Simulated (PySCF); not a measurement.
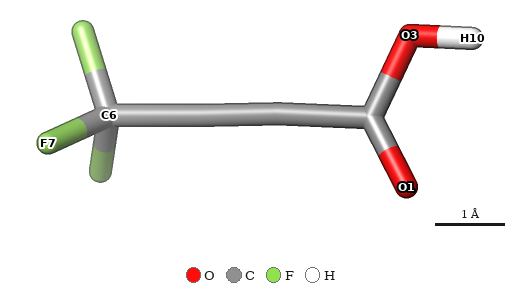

Figure 1. The structure (stick view, seen at a tilt; atoms are numbered from 1 in the order of the input).

C$_{4}$HF$_{3}$O$_{2}$: NMR shielding calculation

System: C$_{4}$HF$_{3}$O$_{2}$.
Method: GIAO PBE0/pcSseg-1 NMR shielding, non-relativistic, gas phase (PySCF 2.14.0).

Some settings of this run were made unusual or wrong on purpose. The geometry comes from this level: GFN2-xTB. Figures and captions count atoms from 1; the log counts them from 0 in places.

Input file:
```
{"job": {"kind": "nmr", "xc": "PBE0", "basis": "pcSseg-1", "pop": false, "scf": {"conv": 0.01, "max_cycle": 8}}, "charge": 0, "multiplicity": 1}
O     -2.391499    -0.417727    -1.174821
C     -1.896011    -0.261174    -0.096755
O     -2.553018    -0.238994     1.056999
C     -0.469191    -0.067653     0.109176
C      0.717955     0.082670     0.209166
C      2.159758     0.271109     0.358270
F      2.583002     1.368930    -0.279553
F      2.849041    -0.764371    -0.135355
F      2.513835     0.402224     1.643261
H     -3.504990    -0.370358     0.915848
```

The first line tells a small driver script what to run in PySCF; the rest is the geometry in Å.

Run as:
```bash
OMP_NUM_THREADS=1 python <driver script> task.json out
```

Log:
```
final grid: 107432 points
cycle   1  E = -601.9887467504  dE =  1.901e+00  |g| = 1.276e+00  |ddm| = 3.418e+00
cycle   2  E = -601.4147782433  dE =  5.740e-01  |g| = 2.204e+00  |ddm| = 2.967e+00
cycle   3  E = -602.2419554478  dE = -8.272e-01  |g| = 4.266e-01  |ddm| = 2.182e+00
cycle   4  E = -602.2761246257  dE = -3.417e-02  |g| = 9.916e-02  |ddm| = 3.645e-01
cycle   5  E = -602.2776287552  dE = -1.504e-03  |g| = 3.007e-02  |ddm| = 9.323e-02
converged SCF energy = -602.2776287552

GIAO shielding tensors (ppm)
atom      isotropic    diamagn.    paramagn.     s11        s22        s33       span
  0 O     -133.448     402.092    -535.539   -398.438   -264.217    262.312    660.750
  1 C       31.405     251.245    -219.840    -77.419     78.103     93.531    170.949
  2 O      121.148     390.808    -269.660    -39.357    157.107    245.693    285.050
  3 C      107.657     251.313    -143.656     24.989     40.529    257.452    232.463
  4 C      111.498     256.177    -144.680     31.356     41.350    261.788    230.432
  5 C       63.994     243.673    -179.679     53.157     68.584     70.242     17.085
  6 F      234.771     472.167    -237.396    147.578    219.096    337.639    190.061
  7 F      234.994     472.046    -237.052    147.886    219.419    337.679    189.793
  8 F      233.273     471.713    -238.440    147.024    212.751    340.045    193.021
  9 H       24.922      28.229      -3.307     19.411     21.833     33.523     14.112
```

Outcome:

```csv
quantity,value
outcome,converged
total energy,−602.277629 hartree
HOMO,−9.11 eV
LUMO,−2.32 eV
dipole moment,2.58 D
"isotropic shielding, O",−133.4 to 121.1 ppm
"isotropic shielding, C",31.4 to 111.5 ppm
"isotropic shielding, F",233.3 to 235.0 ppm
"isotropic shielding, H",24.9 ppm
hardware,"1 CPU thread, shared host"
wall time,7.6 s
peak memory,0.99 GiB
```

Some settings of this run were drawn to be unusual or wrong. It converged; results that depend on the unusual settings are not reference values.

Hardware: one thread of AMD EPYC 9R14. The machine was shared with other jobs.
